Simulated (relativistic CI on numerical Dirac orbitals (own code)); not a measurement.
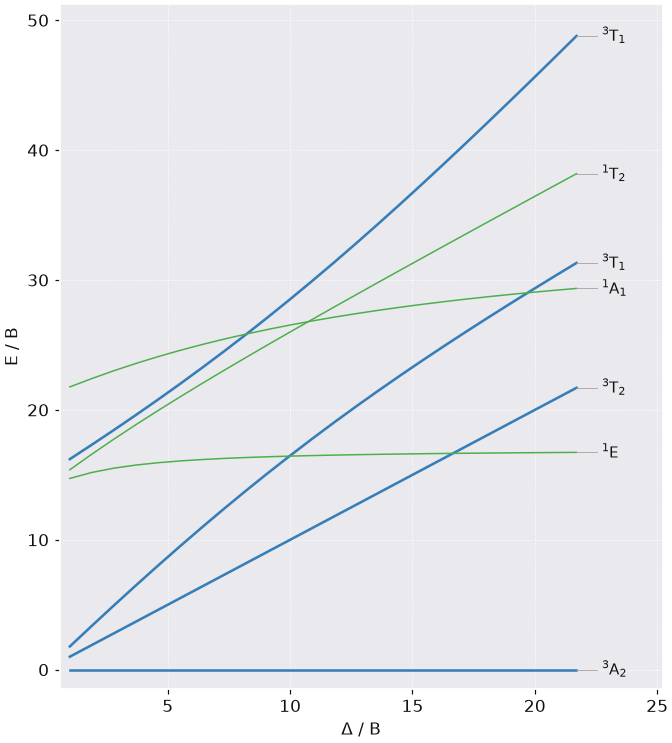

Energies of the terms of d² in a tetrahedral field as Δ is swept, with B = 840 cm⁻¹, C = 3,780 cm⁻¹. Parametric ligand-field model of a d shell (Racah B and C, crystal field, no spin-orbit coupling), computed by exact diagonalisation. Parity subscripts are left off.

What does the diagram show?

The ground term is ³A₂ over the whole range. At Δ/B = 13.6 the lowest spin-allowed transitions from ³A₂ go to ³T₂ at 11,400 cm⁻¹ (876 nm), ³T₁ at 18,000 cm⁻¹ (555 nm) and ³T₁ at 28,800 cm⁻¹ (347 nm).
